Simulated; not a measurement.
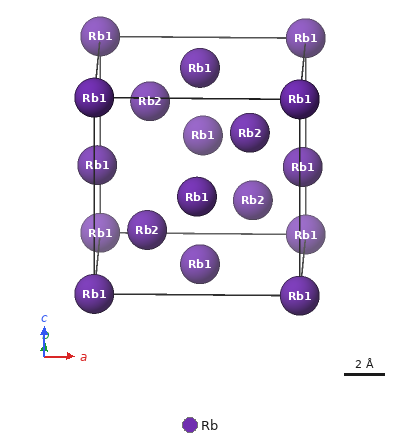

Figure 1. The input geometry (spheres-only view of the cell 4 times as large as that of the calculation, set on its symmetry axes, seen at an oblique angle; atoms are numbered from 1 in the order of the input). An atom can appear more than once, as a periodic image.

## Single-point calculation of Rb

Rb (Fd-3m, 2 atoms in the cell), computed with DFT, PBE, all-electron LAPW, scalar-relativistic, no spin polarisation.

It belongs to a series of runs on one base structure; here: tetrahedron filling. Figures and captions count atoms from 1; the log counts them from 0 in places.

The input:
```yaml
crystal:
  lattice:
    - [0.0, 5.2078766982, 5.2078766982]
    - [5.2078766982, 0.0, 5.2078766982]
    - [5.2078766982, 5.2078766982, 0.0]
  atoms:
    - { symbol: Rb, position: [0.0, 0.0, 0.0] }
    - { symbol: Rb, position: [0.25, 0.25, 0.25] }
kpoints:
  mp_grid: { grid: [11, 11, 11] }
scf:
  occupations: { method: tetrahedron }
hamiltonian:
  xc: pbe
  pseudopotentials: { kind: all_electron, lapw: { basis_error: 0.00025 } }
output:
  forces: true
  stress: true
  eigenvalues: true
```

Run on 1 thread of Intel Xeon @ 2.50GHz (Skylake/Cascade Lake), 12 GiB of memory available, shared host.

Command:
```bash
dft run input.yaml --threads 1 --pin off --max-ram 2048MiB --backend cpu --events-out ev --progress --plain --runs-dir out
```

Log:
```
Warning: output.forces, output.stress, relax.cell or npt_langevin: where a Kohn–Sham band that disperses or a degenerate level is filled in part under the method tetrahedron, the forces or the stress that this run publishes need not agree with its energy (scf.occupations.method in the input reference, under Limitations); prefer a smearing scheme for the forces or the stress
LAPW: plane waves up to 4.471 Å⁻¹, error target 2.5e-4 eV per atom; small_component_spin mean_spin; Rb in spheres of 2.255 Å, 19 of its electrons in bands, Dirac shells [] (how accurate: hamiltonian.pseudopotentials.lapw.basis_error, Limitations)
Engine: dft, x86_64-unknown-linux-gnu
Pseudopotentials: kind: all_electron
Pseudopotential: Rb, LAPW, valence charge 19, lapw/all_electron/scalar/gaussian/Rb, Koelling and Harmon's equation, gaussian nucleus
Functional definition: PBE
  parameter kappa = 0.804
  parameter beta = 0.06672455060314922
  exchange = pbe_x(kappa = kappa, mu = beta*pi^2/3)
  correlation = pbe_c(beta = beta)
davidson cushion auto → on  (no smearing: the cushion is to keep the highest requested band from converging to the state above it; pin scf.eigensolver.cushion to override)
Crystal: 2 atoms, lattice volume = 282.496 Å³
Basis set: ecut = 76.15140119065978 eV, 411 PW (Γ), exchange–correlation at level 2
Bands: 23, of which v1, the nominal top of the filled ones, is band 19 counted from 1 (18 counted from 0)
Symmetry: 48 space group operations
Space group: Fd-3m (ITA 227), of the structure as read, at distance tolerance 6.6e-5 Å
k-points: 56 of 1331
Non-local potential: Rb, projectors of the file, none
Initial density: superposition of atomic densities (chi_scale 0.1, normalization cell)
Initial wavefunctions: plane waves of lowest kinetic energy (no species holds an atomic orbital)
Functional: x = pbe(κ = 0.804, μ = 0.2195149727645171), c = pbe(β = 0.06672455060314922)
iter 1 solved again at ethr=8.20e-6 eV; its pass at ethr=1.00e-1 eV (dr2=3.12e-3 eV) is discarded
SCF iter   1: F=—  HF=-162244.704240 eV  |F-HF|=—  |Δ(HF+E_count)|=         —  Δρ=5.97e-4  dr2=3.11e-3  ethr=8.20e-6  ⟨swp⟩=4.8  Hψ=8677  notcnv=0
preconditioner: auto → none  [metal: no gap  n_scr=26 (ndim 8)  ℏωp=3.1 eV  f_vac=0.424  sad-step TF]
SCF iter   2: F=—  HF=-162244.703681 eV  |F-HF|=—  |Δ(HF+E_count)|=   5.59e-4  Δρ=4.38e-4  dr2=1.76e-3  ethr=8.19e-6  ⟨swp⟩=3.0  Hψ=4703  notcnv=0
iter 3 solved again at ethr=3.60e-7 eV; its pass at ethr=4.63e-6 eV (dr2=1.37e-4 eV) is discarded
SCF iter   3: F=—  HF=-162244.704824 eV  |F-HF|=—  |Δ(HF+E_count)|=   1.14e-3  Δρ=1.27e-4  dr2=1.36e-4  ethr=3.60e-7  ⟨swp⟩=2.7  Hψ=7717  notcnv=0  defer=1
SCF iter   4: F=—  HF=-162244.705052 eV  |F-HF|=—  |Δ(HF+E_count)|=         —  Δρ=1.62e-5  dr2=1.62e-6  ethr=3.57e-7  ⟨swp⟩=4.1  Hψ=4922  notcnv=0
the basis was enlarged: its passes take 198.6 KiB over the memory plan, 1 of 1 planned eigensolver slots
SCF iter   5: F=—  HF=-162244.705056 eV  |F-HF|=—  |Δ(HF+E_count)|=   3.69e-6  Δρ=5.09e-6  dr2=1.43e-7  ethr=4.25e-9  ⟨swp⟩=4.7  Hψ=5037  notcnv=0
SCF iter   6: F=-162244.705059 eV  HF=-162244.705059 eV  |F-HF|=4.74e-9  |Δ(HF+E_count)|=   2.88e-6  Δρ=4.50e-7  dr2=2.05e-9  ethr=3.75e-10  ⟨swp⟩=5.0  Hψ=5104  notcnv=0
SCF 1 converged in 6 iterations: F = -162244.705059 eV  dr2 = 2.05e-9
SCF converged after 6 iterations
Stability not checked: this state was not tested for a lower state beside it, because cold or Methfessel-Paxton smearing, or corrected tetrahedra, fill the levels in a way that the test cannot read (fill_not_monotonic; see scf.lower_state_search)
Free energy (F): -162244.705059 eV
Harris-Foulkes:  -162244.705059 eV  (|F-HF|=4.74e-9)
Internal energy: -162244.705059 eV  (E = F + TS)
E sigma→0 (E₀):  -162244.705059 eV
Fermi energy:    0.952009 eV
--- Per-component energies (eV) ---
  E_band       = -2270.591865
  E_kinetic    = 166806.573176
  E_xc         = -5486.330022
  E_electrostatic = -323564.948212  (all electrons and nuclei)
  E_smearing   = -0.000000  (= −TS)
  E_closure    = 0.000000  (closes the sum)
  E_atoms      = -162243.399535  (free atoms, spherical and without spin; not in F)
  Σ components = -162244.705059   (vs F -162244.705059, Δ=0.00e0)
  Basis errors (estimates in eV, not in F): energy 1.0e-4 per atom: plane waves 9.3e-5 (5.5e-5 summed), levels above the bands 0.0e0, relativity 2.4e-8, radial functions 7.9e-6, core shells 9.0e-10; eigenvalues (radial functions only) 2.3e-7; not estimated: angular momenta, meshes, grids; target (lapw.basis_error) 2.5e-4; muffin-tin radii Rb 2.255 Å
--- Forces (eV/Å), atoms counted from 1 ---
  atom   1  Rb    -0.00000000    -0.00000000    -0.00000000
  atom   2  Rb    -0.00000000    -0.00000000     0.00000000
  max |Σ_I F_I| component: 8.67e-19 eV/Å
--- Stress (GPa, compression-positive) ---
        0.016009      -0.000000       0.000000
       -0.000000       0.016009      -0.000000
        0.000000      -0.000000       0.016009
  P = ⅓ Tr σ = 0.0160 GPa (0.160 kbar)
--- Band table (eV; the first three rows and the last of 56) ---
  k-point 0: bands = ["-100.4032", "-100.4032", "-100.4032", "-100.4032", "-100.4032", "-100.4032", "-100.4032", "-100.4032", "-100.4032", "-100.4032", "-28.3863", "-28.3745", "-12.5014", "-12.5014", "-12.5014", "-12.4265", "-12.4265", "-12.4265", "-0.5760", "2.9432", "2.9432", "2.9432", "3.1559"]
  k-point 1: bands = ["-100.4032", "-100.4032", "-100.4032", "-100.4032", "-100.4032", "-100.4032", "-100.4032", "-100.4032", "-100.4032", "-100.4032", "-28.3862", "-28.3747", "-12.5020", "-12.5020", "-12.5011", "-12.4268", "-12.4258", "-12.4258", "-0.5366", "2.7267", "2.9093", "2.9093", "3.1565"]
  k-point 2: bands = ["-100.4032", "-100.4032", "-100.4032", "-100.4032", "-100.4032", "-100.4032", "-100.4032", "-100.4032", "-100.4032", "-100.4032", "-28.3856", "-28.3752", "-12.5037", "-12.5037", "-12.5006", "-12.4277", "-12.4241", "-12.4241", "-0.4200", "2.2871", "2.8419", "2.8419", "3.0830"]
  k-point 55: bands = ["-100.4032", "-100.4032", "-100.4032", "-100.4032", "-100.4032", "-100.4032", "-100.4032", "-100.4032", "-100.4032", "-100.4032", "-28.3810", "-28.3799", "-12.5175", "-12.5157", "-12.4697", "-12.4595", "-12.4125", "-12.4109", "0.9268", "1.1608", "1.4870", "1.7183", "3.1277"]
```

Summary:

- outcome: converged
- space group (tolerance 0.01 Å): Fd-3m (227)
- electrons in bands (core shells apart): 38
- free energy: −162244.7051 eV
- Fermi energy: 0.952 eV
- pressure: 0.02 GPa
- largest force (length of the vector): under 0.001 eV/Å
- wall time: 12 s
- peak memory: 0.35 GiB

Remarks:

The program warns: forces and stress from tetrahedron occupations may miss the slope of the energy.
